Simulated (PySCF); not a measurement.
**C4H4FO3Si (SMILES O=C1O[CH]OC=C1[SiH2]F) (doublet): density, localisation and related maps**

```xyz
13

O    -0.0580   -2.2371   -0.5935
C    -0.5096   -1.1638   -0.3011
O    -1.8915   -1.0225   -0.2770
C    -2.4334    0.1847    0.0380
O    -1.7071    1.2816    0.2312
C    -0.3837    1.1795    0.2590
C     0.2781    0.0061    0.0211
Si    2.1306   -0.2396    0.0373
F     2.6882    1.2265    0.4329
H    -3.4755    0.3108   -0.1820
H     0.1146    2.1093    0.4852
H     2.6803   -0.5158   -1.2792
H     2.5626   -1.1192    1.1104
```

Geometry: GFN2-xTB.

Level of theory: UKS B3LYP, pcH-1 on C F H O Si, non-relativistic, mean-field spin-orbit, GIAO (PySCF 2.14.0, density-fitted response routines).

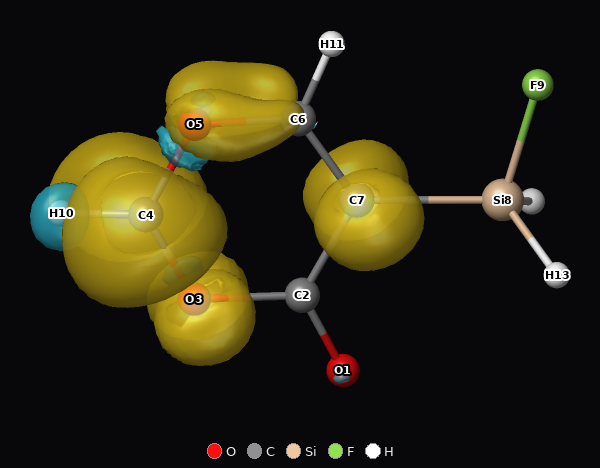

Figure 1. Isosurfaces of the spin density at +0.015 (yellow) and −0.015 e/Å³ (cyan), seen at a tilt.

Which atoms carry the spin?

The unpaired spin (1 electron) lies mostly on C4 (about 0.6), O3 (about 0.2), C7 (about 0.1) and O5 (about 0.1), in electrons by Hirshfeld's partition.

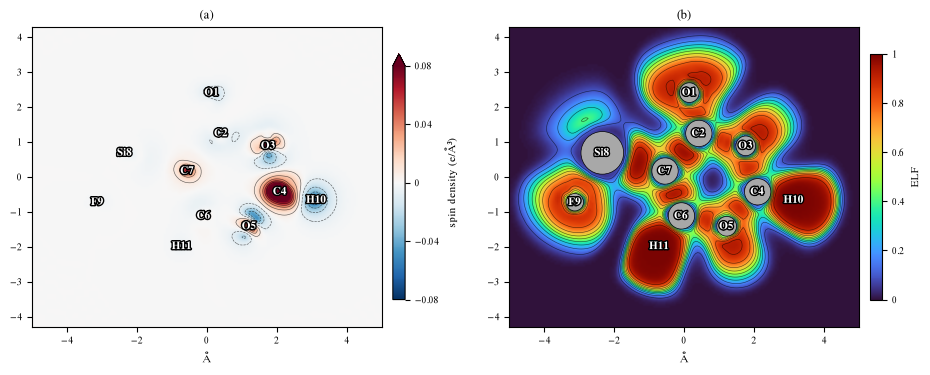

Figure 2. (a) spin density (α minus β); (b) ELF on the plane of atoms C7, C6 and H11. Grey discs cover the atomic cores in the ELF map.

Read the bonding off the picture.

The section cuts through O, C, Si, F and H sites. C–O (1.20 Å): the ELF peaks at about 0.85 between the atoms; a short, multiple covalent bond. C–C (1.37 Å): the ELF peaks at about 0.95 between the atoms (a covalent bond). Si–F (1.62 Å): the ELF peaks at about 0.85 in the valence shell of F, 0.6 Å from its nucleus, and is about 0.50 at the midpoint. C–Si (1.87 Å): the ELF peaks at about 0.95 between the atoms; a shared electron pair. C–H (1.07 Å): the ELF climbs to about 1 towards the hydrogen, as it does in any bond to H; a covalent bond by its length. The ELF also peaks beside O5, F9, O3 and O1, away from the bonds: non-bonding electrons, paired or unpaired.

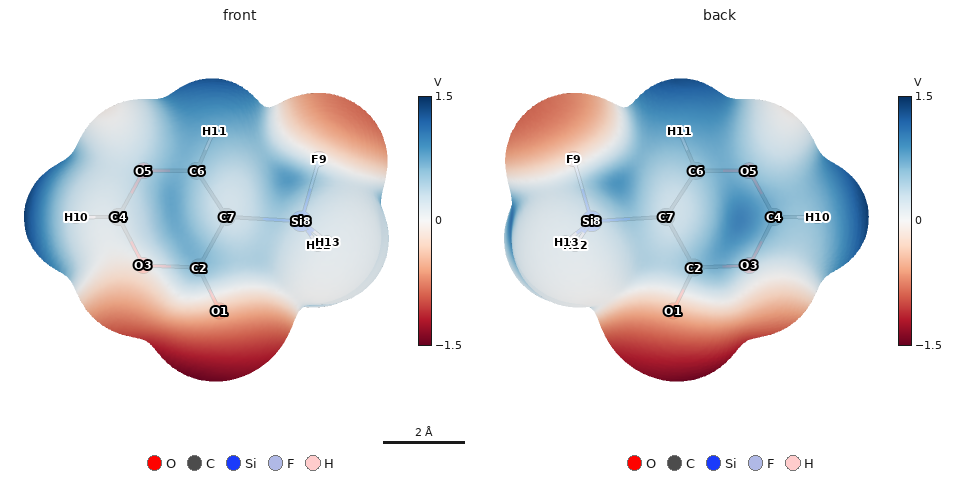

Figure 3. The molecular electrostatic potential painted on the density surface at 0.001 e/bohr³, seen from the front and from behind; the colour scale runs from red (negative) to blue (positive).

Describe the electrostatic potential map.

The most negative region (about −1.5 V) lies over O1, the most positive (about +1.4 V) over H10. O1 is a likely acceptor of a hydrogen bond.

Timing: the PySCF run behind this (13 atoms in its input) needed 93 s on one thread of Arm Neoverse V1, with a peak memory of 1.1 GiB. The host was shared with other jobs.
